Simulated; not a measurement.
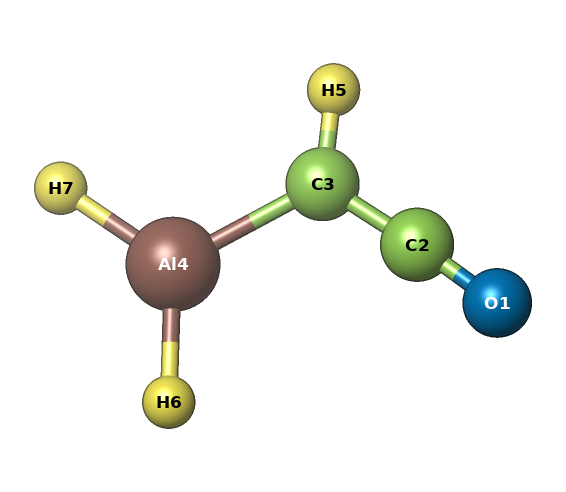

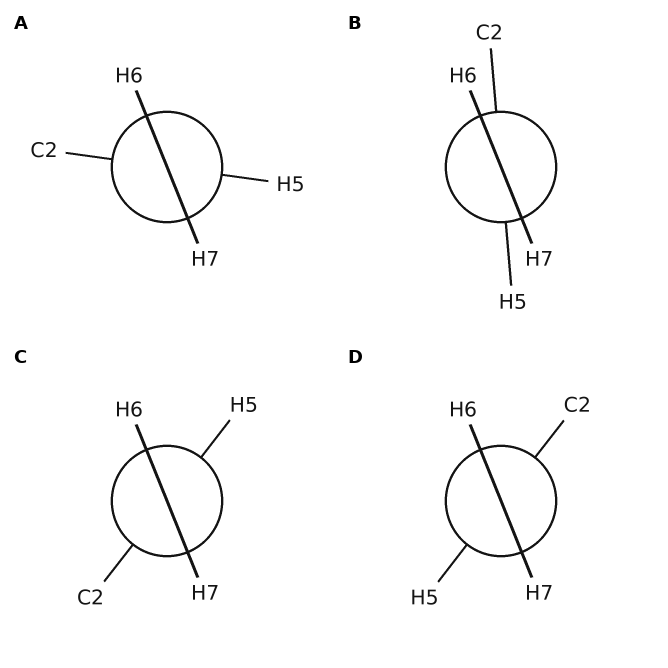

Depth is shown by fading: the farther an atom, the more it takes the colour of the background. Bonds that would overlap in a projection are set slightly apart. Computed geometry: PBE0-D4/def2-TZVP optimisation. No frequency run is at hand to confirm it as a minimum.

Which Newman projection shows the view along Al4–C3, with Al4 in front?

B. The torsion angle H6–Al4–C3–C2 is 0°, synperiplanar (eclipsed).

Cost: the PBE0-D4/def2-TZVP run behind this (7 atoms in its input) needed 14 s (wall time) on 2 threads of Arm Neoverse V2. The host was shared, so the time is rough. The program was a development build.
